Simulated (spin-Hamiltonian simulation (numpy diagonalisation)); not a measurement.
# Trapped hydrogen: a simulated EPR spectrum

This powder spectrum is simulated, not measured: a spin Hamiltonian for a trapped hydrogen atom with chosen parameters was diagonalised for many field directions at 9.8 GHz.

Parameters: spin S = 1/2; g = 2.0011; A(¹H) = 1268 MHz; three neighbouring Li atoms with an isotropic coupling of 5.32 MHz and a dipolar one of 0.130 MHz to ⁷Li; line width 0.8 mT from peak to peak.

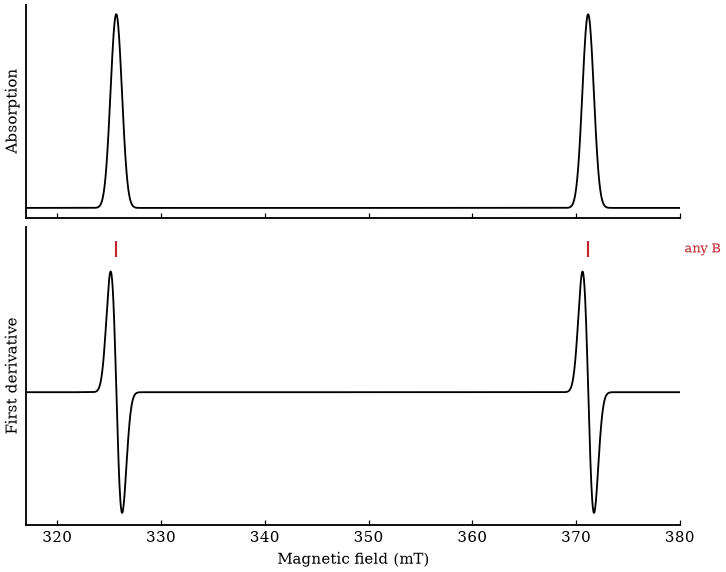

The marks above the curve show the computed positions, which hardly depend on the direction of the field, the nucleus included.

**How do the two marks give the size of the hyperfine constant?** They run from 325.7 to 371.2 mT, 45.50 mT a step. With g = 2.001, |A| = g μ_B ΔB / h = 1274 MHz, close to the 1269 MHz put in.
